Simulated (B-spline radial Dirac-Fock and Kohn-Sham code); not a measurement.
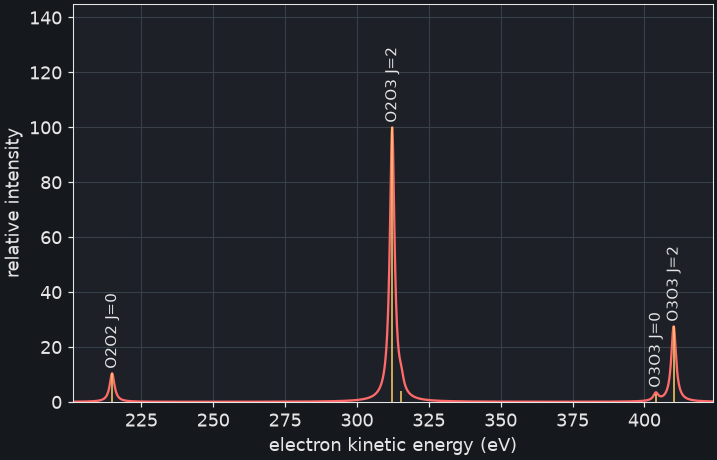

The Auger multiplet of an N5 hole with both final holes in O23, lines labelled by the leading pair of holes and J, broadened by 2.0 eV full width. Kinetic energies count from the vacuum level; very weak lines are left out. Lines are named by their largest jj component, which in light atoms can differ from the customary names. System: fermium in charge state +3 (Fm³⁺), configuration [Rn] 5f11, inside a Watson sphere of charge −3 and radius 2.2 Å that stands in for a crystal. Level of theory: Dirac–Fock ΔSCF energies in intermediate coupling of the two holes, Coulomb rates, valence shells as spectators; calculated with a B-spline radial atomic code.

Which line is strongest?

Answer. N5-O2O3 J=2 at 312.3 eV, 69 % of the multiplet.

How wide is the N5 level from this decay?

Answer. 0.0359 eV from this multiplet.
